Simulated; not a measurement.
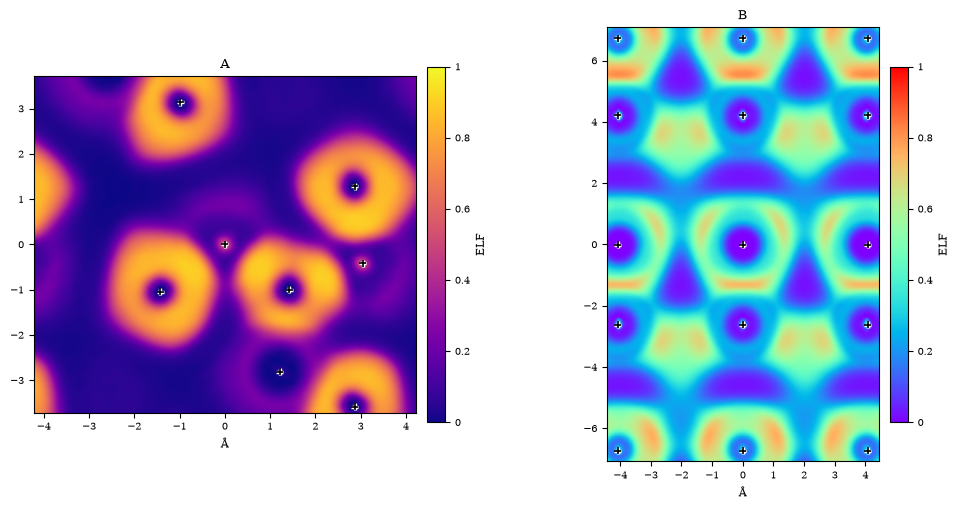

The ELF of 2 systems, each on a plane through atoms (crosses mark nuclei in the plane).

The calculation used DFT, HSE06, plane waves, PAW.

System 1: Ga₄SbAs₃, the (101̄) plane of the conventional cell. Space group Cm; started from the ordered alloy on wurtzite lattice prototype, which need not be the ambient phase.

```xyz
16
Lattice="-15.1907 0.0000 -0.0715 0.0000 4.0819 0.0000 3.3049 0.0000 -6.2381" Properties=species:S:1:pos:R:3 pbc="T T T"
As  -14.0448    0.0000   -2.1215
As   -6.4494    2.0410   -2.0858
As   -8.3696    2.0410   -5.7604
As   -0.7743    0.0000   -5.7246
Ga  -11.8976    0.0000   -0.8998
Ga   -4.3022    2.0410   -0.8641
Ga   -6.1541    2.0410   -4.5765
Ga    1.4412    0.0000   -4.5407
As   -4.8831    0.0000   -5.2510
As    2.7123    2.0410   -5.2152
Sb   -9.9967    0.0000   -2.6665
Sb   -2.4014    2.0410   -2.6307
Ga  -10.2608    2.0410   -4.2129
Ga   -2.6655    0.0000   -4.1771
Ga   -7.6936    0.0000   -1.4346
Ga   -0.0983    2.0410   -1.3988
```

System 2: Si₂GeN₄, the (010) plane of the conventional cell. Space group Pm; a cell that goes back to a database of computed crystals (as listed there, or changed since), not necessarily the ambient phase; started from the beta-nitride host prototype, which need not be the ambient phase.

```
Si Ge N
1.0
    -3.86223    0.00000    6.70919
     0.00000   -2.96286    0.00000
     7.75227    0.00000    0.01606
Si Ge N
4 2 8
Direct
  0.82515 0.50000 0.59585
  0.23063 0.00000 0.82710
  0.59369 0.00000 0.76521
  0.40624 0.50000 0.22830
  0.76298 0.50000 0.17083
  0.17937 0.00000 0.40931
  0.66335 0.50000 0.33994
  0.34049 0.00000 0.67832
  0.66766 0.50000 0.69791
  0.96931 0.00000 0.67194
  0.69707 0.00000 0.01873
  0.29879 0.50000 0.96895
  0.33570 0.00000 0.29332
  0.02956 0.50000 0.33428
```

**Match each panel to its system.**

Panel A is system 2, Si₂GeN₄: the plane holds Si, Ge and N. Si–N (1.71 Å): the ELF peaks at about 0.90 between the atoms: a polar covalent bond. Panel B is system 1, Ga₄SbAs₃: the plane holds As, Ga and Sb. Ga–As (2.51 Å): the ELF peaks at about 0.80 between the atoms: a covalent bond.

Time and hardware: of two timed runs behind this (HSE06 single point; inputs of 8 to 14 atoms), the shorter took 43 s of wall time and the longer 87 s, on one NVIDIA H100 GPU, with 2 threads of AMD EPYC 7R13 (Zen 3). The machines were shared, so the times are rough. The program was a development build.
